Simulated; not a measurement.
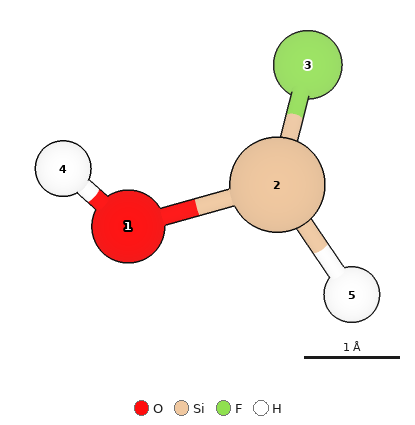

The structure as given in the input (ball-and-stick view, seen at a tilt; atoms are numbered from 1 in the order of the input). Bond lengths as drawn: F–Si 1.60 Å, H–O 0.96 Å, H–Si 1.49 Å and O–Si 1.64 Å.

# Run report: SiH2OF, geometry relaxation

SiH2OF, multiplicity 2, computed with HF/STO-3G, UHF.

The geometry comes from this level: PBE0-D4/def2-TZVP. Figures and captions count atoms from 1; the log counts them from 0 in places.

**The input**
```yaml
basis:
  gaussian: {orbitals: STO-3G}
crystal:
  periodic: [false, false, false]
  atoms:
    - {symbol: O, position_ang: [-0.615200, -0.884600, -0.276300]}
    - {symbol: Si, position_ang: [0.283900, 0.245700, 0.493100]}
    - {symbol: F, position_ang: [0.207000, 1.646500, -0.283100]}
    - {symbol: H, position_ang: [-1.564500, -0.765100, -0.338000]}
    - {symbol: H, position_ang: [1.688800, -0.242600, 0.404400]}
output: {orbitals: {seedname: orbitals}}
hamiltonian: {xc: hf}
magnetization: {spin_polarized: true, initial_magnetization: 1}
relax: {f_tol: 0.002}
```

Hardware: 1 thread of Arm Neoverse V2, 112 GiB of memory available, shared host.

Launched with:
```bash
dft run run.yaml --threads 1 --pin off --max-ram 3480MiB --events-out events.jsonl --progress --plain --runs-dir runs
```

**What the program printed**
```
The last accepted step is kept in runs//last_step.txt (removed where the run ends without a failure and the disk answers)
Functional definition: HF
  name "HF"
  exchange = exact_x
  correlation = 0
292 factors; integrals over basis functions are off by at most 7.3e-6 eV
mean field evaluation 1: about -12477.2274 eV, gradient 1.6e1 eV
mean field evaluation 2: about -12477.2836 eV, gradient 1.6e1 eV
mean field evaluation 4: about -12479.5156 eV, gradient 1.3e0 eV
mean field evaluation 8: about -12479.5519 eV, gradient 2.4e-4 eV
mean field -12479.55036484 eV, -458.6150169649 hartree, gradient 3.9e-5 eV, S^2 0.754679; 0 other end points of the search recorded, 0 dependent functions left out
the calculation of the forces begins
reference -12479.55036484 eV, -458.6150169649 hartree; 17, 16 occupied and 4, 5 virtual orbitals, 292 factors
relax step   1: F+E_penalty+E_count = -12479.55036484 eV  Δ(F+E_penalty+E_count) = +0.000e0 eV  max|allowed force component| = 1.564e0 eV/Å  Δτ_max = 0.0000 Å  (32 SCF iters, accepted)
these checks for a lower state are left out or cut short: starts, cluster_reference, orbital_swaps, neighbouring_geometries, increment
292 factors; integrals over basis functions are off by at most 9.9e-6 eV
mean field evaluation 16: about -12479.6623 eV, gradient 7.7e-5 eV
mean field -12479.66233230 eV, -458.6191316931 hartree, gradient 2.2e-5 eV, S^2 0.755351; 0 other end points of the search recorded, 0 dependent functions left out
the calculation of the forces begins
reference -12479.66233230 eV, -458.6191316931 hartree; 17, 16 occupied and 4, 5 virtual orbitals, 292 factors
relax step   2: F+E_penalty+E_count = -12479.66233230 eV  Δ(F+E_penalty+E_count) = -1.120e-1 eV  max|allowed force component| = 8.646e-1 eV/Å  Δτ_max = 0.0791 Å  (35 SCF iters, accepted)
these checks for a lower state are left out or cut short: starts, cluster_reference, orbital_swaps, neighbouring_geometries, increment
292 factors; integrals over basis functions are off by at most 8.4e-6 eV
mean field -12479.69796979 eV, -458.6204413467 hartree, gradient 2.3e-5 eV, S^2 0.755276; 0 other end points of the search recorded, 0 dependent functions left out
the calculation of the forces begins
reference -12479.69796979 eV, -458.6204413467 hartree; 17, 16 occupied and 4, 5 virtual orbitals, 292 factors
relax step   3: F+E_penalty+E_count = -12479.69796979 eV  Δ(F+E_penalty+E_count) = -3.564e-2 eV  max|allowed force component| = 4.329e-1 eV/Å  Δτ_max = 0.0280 Å  (27 SCF iters, accepted)
these checks for a lower state are left out or cut short: starts, cluster_reference, orbital_swaps, neighbouring_geometries, increment
292 factors; integrals over basis functions are off by at most 8.4e-6 eV
mean field evaluation 32: about -12479.7060 eV, gradient 2.3e-5 eV
mean field -12479.70603760 eV, -458.6207378333 hartree, gradient 2.3e-5 eV, S^2 0.755130; 0 other end points of the search recorded, 0 dependent functions left out
the calculation of the forces begins
reference -12479.70603760 eV, -458.6207378333 hartree; 17, 16 occupied and 4, 5 virtual orbitals, 292 factors
relax step   4: F+E_penalty+E_count = -12479.70603760 eV  Δ(F+E_penalty+E_count) = -8.068e-3 eV  max|allowed force component| = 5.667e-1 eV/Å  Δτ_max = 0.0485 Å  (27 SCF iters, accepted)
these checks for a lower state are left out or cut short: starts, cluster_reference, orbital_swaps, neighbouring_geometries, increment
292 factors; integrals over basis functions are off by at most 8.4e-6 eV
mean field -12479.71877314 eV, -458.6212058559 hartree, gradient 2.4e-5 eV, S^2 0.755238; 0 other end points of the search recorded, 0 dependent functions left out
the calculation of the forces begins
reference -12479.71877314 eV, -458.6212058559 hartree; 17, 16 occupied and 4, 5 virtual orbitals, 292 factors
relax step   5: F+E_penalty+E_count = -12479.71877314 eV  Δ(F+E_penalty+E_count) = -1.274e-2 eV  max|allowed force component| = 7.020e-2 eV/Å  Δτ_max = 0.0324 Å  (28 SCF iters, accepted)
these checks for a lower state are left out or cut short: starts, cluster_reference, orbital_swaps, neighbouring_geometries, increment
292 factors; integrals over basis functions are off by at most 9.2e-6 eV
mean field -12479.71947478 eV, -458.6212316406 hartree, gradient 2.5e-5 eV, S^2 0.755247; 0 other end points of the search recorded, 0 dependent functions left out
the calculation of the forces begins
reference -12479.71947478 eV, -458.6212316406 hartree; 17, 16 occupied and 4, 5 virtual orbitals, 292 factors
relax step   6: F+E_penalty+E_count = -12479.71947478 eV  Δ(F+E_penalty+E_count) = -7.016e-4 eV  max|allowed force component| = 7.189e-2 eV/Å  Δτ_max = 0.0126 Å  (27 SCF iters, accepted)
these checks for a lower state are left out or cut short: starts, cluster_reference, orbital_swaps, neighbouring_geometries, increment
292 factors; integrals over basis functions are off by at most 1.0e-5 eV
mean field -12479.71988269 eV, -458.6212466308 hartree, gradient 2.5e-5 eV, S^2 0.755247; 0 other end points of the search recorded, 0 dependent functions left out
the calculation of the forces begins
reference -12479.71988269 eV, -458.6212466308 hartree; 17, 16 occupied and 4, 5 virtual orbitals, 292 factors
relax step   7: F+E_penalty+E_count = -12479.71988269 eV  Δ(F+E_penalty+E_count) = -4.079e-4 eV  max|allowed force component| = 9.088e-2 eV/Å  Δτ_max = 0.0274 Å  (25 SCF iters, accepted)
these checks for a lower state are left out or cut short: starts, cluster_reference, orbital_swaps, neighbouring_geometries, increment
292 factors; integrals over basis functions are off by at most 1.1e-5 eV
mean field -12479.72030922 eV, -458.6212623056 hartree, gradient 2.5e-5 eV, S^2 0.755303; 0 other end points of the search recorded, 0 dependent functions left out
the calculation of the forces begins
reference -12479.72030922 eV, -458.6212623056 hartree; 17, 16 occupied and 4, 5 virtual orbitals, 292 factors
relax step   8: F+E_penalty+E_count = -12479.72030922 eV  Δ(F+E_penalty+E_count) = -4.265e-4 eV  max|allowed force component| = 3.489e-2 eV/Å  Δτ_max = 0.0108 Å  (27 SCF iters, accepted)
these checks for a lower state are left out or cut short: starts, cluster_reference, orbital_swaps, neighbouring_geometries, increment
292 factors; integrals over basis functions are off by at most 1.2e-5 eV
mean field evaluation 64: about -12479.7202 eV, gradient 1.1e-1 eV
mean field -12479.72033632 eV, -458.6212633015 hartree, gradient 2.5e-5 eV, S^2 0.755276; 0 other end points of the search recorded, 0 dependent functions left out
the calculation of the forces begins
reference -12479.72033632 eV, -458.6212633015 hartree; 17, 16 occupied and 4, 5 virtual orbitals, 292 factors
relax step   9: F+E_penalty+E_count = -12479.72033632 eV  Δ(F+E_penalty+E_count) = -2.710e-5 eV  max|allowed force component| = 6.033e-3 eV/Å  Δτ_max = 0.0015 Å  (30 SCF iters, accepted)
these checks for a lower state are left out or cut short: starts, cluster_reference, orbital_swaps, neighbouring_geometries, increment
292 factors; integrals over basis functions are off by at most 1.2e-5 eV
mean field -12479.72033872 eV, -458.6212633897 hartree, gradient 2.5e-5 eV, S^2 0.755277; 0 other end points of the search recorded, 0 dependent functions left out
the calculation of the forces begins
reference -12479.72033872 eV, -458.6212633897 hartree; 17, 16 occupied and 4, 5 virtual orbitals, 292 factors
relax step  10: F+E_penalty+E_count = -12479.72033872 eV  Δ(F+E_penalty+E_count) = -2.401e-6 eV  max|allowed force component| = 1.517e-3 eV/Å  Δτ_max = 0.0007 Å  (30 SCF iters, accepted)
```

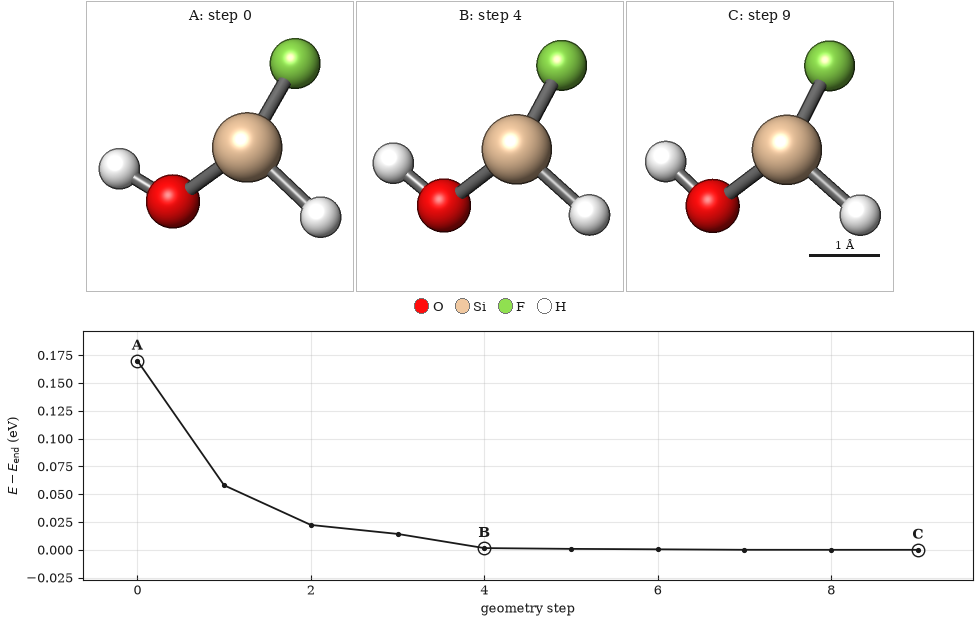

Frames of the relaxation (ball-and-stick view, seen at a tilt) above the curves, on which the letters mark them (the first geometry is step 0 here and step 1 in the log).

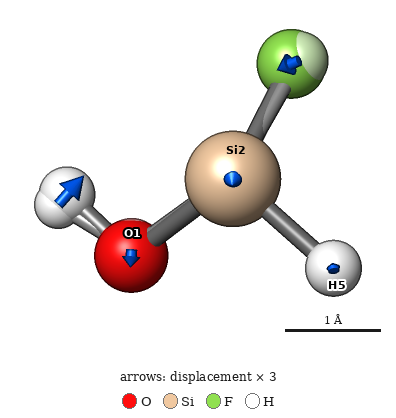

Start (faint) and end (solid) with the displacements as blue arrows, magnified 3 times (ball-and-stick view, seen at a tilt). The two geometries are laid on each other by the best rigid fit. Over 9 geometry steps the energy falls by 0.170 eV. The largest force component goes from 1.6 to 0.0015 eV/Å. The largest move after the best rigid fit is that of H4, 0.14 Å. Largest moves by element: H 0.14 Å, F 0.09 Å, O 0.07 Å, Si 0.06 Å. Distances before and after: Si2–H5 1.490 → 1.434 Å, O1–Si2 1.636 → 1.680 Å, O1–H4 0.959 → 0.986 Å, Si2–F3 1.603 → 1.623 Å. Among the angles that change: Si2–O1–H4 119.2° → 108.8°, O1–Si2–F3 110.5° → 105.7°. (Atoms are counted from 1 in the order of the input.)

```
292 factors; integrals over basis functions are off by at most 1.2e-5 eV
mean field -12479.72033872 eV, -458.6212633897 hartree, gradient 2.5e-5 eV, S^2 0.755277; 1 other end points of the search recorded, 0 dependent functions left out
the calculation of the forces begins
reference -12479.72033872 eV, -458.6212633897 hartree; 17, 16 occupied and 4, 5 virtual orbitals, 292 factors
Total energy: -12479.72033872 eV, -458.6212633897 hartree
Atom 0 at    -0.591635    -0.945442    -0.279985 Å, force    -0.000030     0.001517     0.000612 eV/Å
Atom 1 at     0.307657     0.211250     0.541864 Å, force    -0.000593    -0.000693    -0.000587 eV/Å
Atom 2 at     0.139713     1.584655    -0.306776 Å, force     0.000477    -0.001040     0.000313 eV/Å
Atom 3 at    -1.523945    -0.632939    -0.347991 Å, force     0.000696    -0.000385    -0.000046 eV/Å
Atom 4 at     1.668210    -0.217624     0.392989 Å, force    -0.000549     0.000602    -0.000292 eV/Å
Dipole moment:    -0.150195     0.078240     0.364150 e Å
```

**Trajectory as extended XYZ (Å, eV, eV/Å), 10 frames, from step=1 to step=10**
```
5
Properties=species:S:1:pos:R:3:forces:R:3 step=1 energy=-12479.55036
O    -0.6152   -0.8846   -0.2763    1.1923  -1.3889  -0.9756
Si    0.2839    0.2457    0.4931    1.5644  -0.2098   1.5425
F     0.2070    1.6465   -0.2831   -0.0947   0.4786  -0.6338
H    -1.5645   -0.7651   -0.3380   -1.2734   0.7072   0.2096
H     1.6888   -0.2426    0.4044   -1.3886   0.4129  -0.1428
5
Properties=species:S:1:pos:R:3:forces:R:3 step=2 energy=-12479.66233
O    -0.5783   -0.8967   -0.2723   -0.2647  -0.8646  -0.6107
Si    0.2820    0.2482    0.5455    0.5134   0.1635   0.3884
F     0.2179    1.6246   -0.2936   -0.2199   0.3129  -0.2045
H    -1.5426   -0.7430   -0.3442   -0.0953   0.3732   0.2011
H     1.6210   -0.2332    0.3647    0.0665   0.0150   0.2257
5
Properties=species:S:1:pos:R:3:forces:R:3 step=3 energy=-12479.69797
O    -0.5830   -0.9108   -0.2887   -0.2373  -0.4329  -0.3345
Si    0.2982    0.2364    0.5379   -0.1312   0.1820   0.1658
F     0.1953    1.6205   -0.2993   -0.0892   0.0424  -0.0621
H    -1.5481   -0.7173   -0.3345    0.2169   0.2595   0.1775
H     1.6376   -0.2289    0.3848    0.2408  -0.0509   0.0533
5
Properties=species:S:1:pos:R:3:forces:R:3 step=4 energy=-12479.70604
O    -0.5750   -0.9213   -0.3192    0.1487  -0.2423  -0.1550
Si    0.2831    0.2303    0.5275    0.3791   0.0302   0.2158
F     0.1854    1.6169   -0.3040   -0.0929   0.0679  -0.0873
H    -1.5240   -0.6922   -0.3007   -0.5667   0.0742  -0.0717
H     1.6305   -0.2339    0.3966    0.1319   0.0700   0.0982
5
Properties=species:S:1:pos:R:3:forces:R:3 step=5 energy=-12479.71877
O    -0.5871   -0.9317   -0.3134   -0.0569   0.0301   0.0165
Si    0.3005    0.2183    0.5313   -0.0328   0.0131  -0.0090
F     0.1660    1.6027   -0.3071   -0.0153  -0.0509   0.0116
H    -1.5380   -0.6691   -0.3157    0.0702   0.0075  -0.0122
H     1.6586   -0.2203    0.4050    0.0348   0.0002  -0.0068
5
Properties=species:S:1:pos:R:3:forces:R:3 step=6 energy=-12479.71947
O    -0.5886   -0.9345   -0.3067   -0.0478   0.0169   0.0165
Si    0.3029    0.2155    0.5339   -0.0264   0.0085  -0.0069
F     0.1584    1.5964   -0.3076   -0.0069  -0.0239   0.0087
H    -1.5358   -0.6590   -0.3229    0.0719   0.0024  -0.0075
H     1.6631   -0.2184    0.4034    0.0093  -0.0040  -0.0108
5
Properties=species:S:1:pos:R:3:forces:R:3 step=7 energy=-12479.71988
O    -0.5930   -0.9436   -0.2823    0.0909  -0.0286  -0.0257
Si    0.3062    0.2139    0.5380   -0.0103  -0.0205   0.0527
F     0.1487    1.5913   -0.3047   -0.0183   0.0013  -0.0328
H    -1.5286   -0.6444   -0.3450   -0.0513   0.0539   0.0151
H     1.6667   -0.2173    0.3941   -0.0109  -0.0061  -0.0093
5
Properties=species:S:1:pos:R:3:forces:R:3 step=8 energy=-12479.72031
O    -0.5918   -0.9451   -0.2808    0.0230   0.0076   0.0124
Si    0.3072    0.2115    0.5426   -0.0081   0.0032  -0.0349
F     0.1415    1.5853   -0.3068   -0.0039  -0.0159   0.0139
H    -1.5247   -0.6347   -0.3475   -0.0088   0.0082   0.0018
H     1.6678   -0.2171    0.3927   -0.0022  -0.0032   0.0068
5
Properties=species:S:1:pos:R:3:forces:R:3 step=9 energy=-12479.72034
O    -0.5918   -0.9456   -0.2801   -0.0042   0.0005  -0.0031
Si    0.3075    0.2111    0.5417    0.0022   0.0060   0.0037
F     0.1404    1.5848   -0.3066   -0.0025  -0.0018  -0.0005
H    -1.5242   -0.6332   -0.3478    0.0037  -0.0014   0.0002
H     1.6682   -0.2172    0.3930    0.0007  -0.0033  -0.0003
5
Properties=species:S:1:pos:R:3:forces:R:3 step=10 energy=-12479.72034
O    -0.5916   -0.9454   -0.2800    0.0000   0.0015   0.0006
Si    0.3077    0.2112    0.5419   -0.0006  -0.0007  -0.0006
F     0.1397    1.5847   -0.3068    0.0005  -0.0010   0.0003
H    -1.5239   -0.6329   -0.3480    0.0007  -0.0004   0.0000
H     1.6682   -0.2176    0.3930   -0.0005   0.0006  -0.0003
```

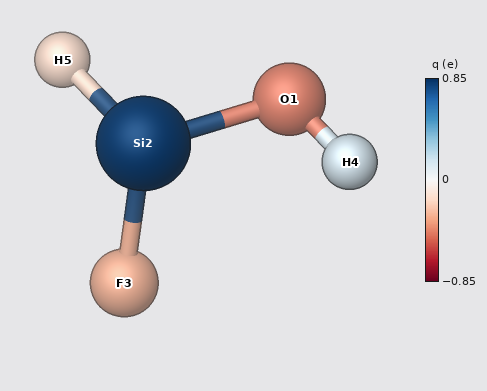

Mulliken charges, as the colour of each atom (ball-and-stick view, seen on its broad side; atoms are numbered from 1 in the order of the input; Mulliken charges depend strongly on the basis). By element: O −0.45, Si +0.81, F −0.33 and H −0.18 to +0.15 e.

**Key numbers**

```csv
quantity,value
outcome,converged
total energy,−458.621263 hartree
basis functions,21
largest force,0.002 eV/Å
⟨S²⟩,0.755
SCF solution under orbital rotations,stable
HOMO (either spin),−6.51 eV
LUMO (either spin),5.56 eV
dipole moment,1.93 D
wall time,4.5 s
peak memory,0.099 GiB
```
